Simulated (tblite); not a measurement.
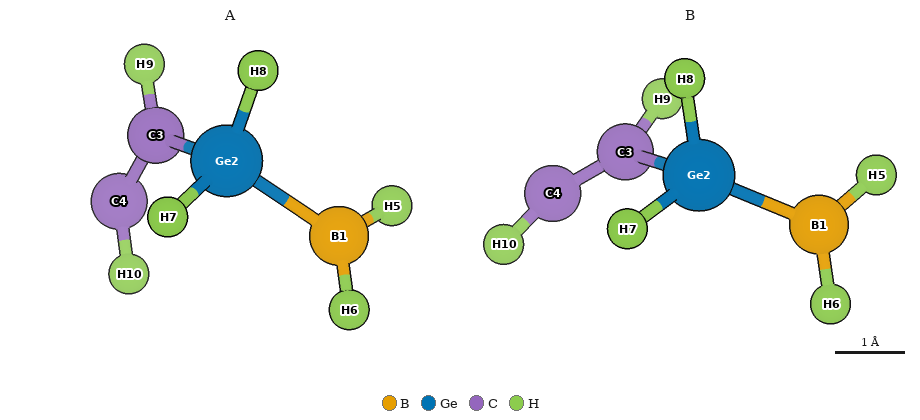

Two geometries of C2H6BGe (multiplicity 2), drawn at one scale. One is the start of a relaxation, the other its converged end. Style: ball-and-stick. Shown from a free direction.

Level of theory: GFN2-xTB geometry optimisation, gas phase (tblite 0.8.0). 

Which of the two is the end point?

Answer. Structure B is the relaxed one. The energy falls by 13.3 kcal/mol in 129 geometry steps. The largest move after the best rigid fit is that of H10, 1.34 Å. By element the largest moves are H 1.34 Å, C 0.48 Å, B 0.35 Å, Ge 0.29 Å. Some distances before and after: Ge2–C3 1.910 → 2.176 Å, C3–C4 1.322 → 1.246 Å, B1–Ge2 2.032 → 1.957 Å, C4–H10 1.098 → 1.059 Å. Bond angles that change, for instance: C3–C4–H10 121.0° → 149.6°, C3–Ge2–H8 110.5° → 95.2°, B1–Ge2–H7 109.0° → 124.0°. Among other motions, groups turn about Ge2–C3 by about 55°, B1–Ge2 by about 25°.

Run time: the GFN2-xTB geometry optimisation behind this (10 atoms in its input) needed 0.42 s of wall time on one thread of Arm Neoverse V2, with a peak memory of 0.18 GiB. The host was shared with other jobs.
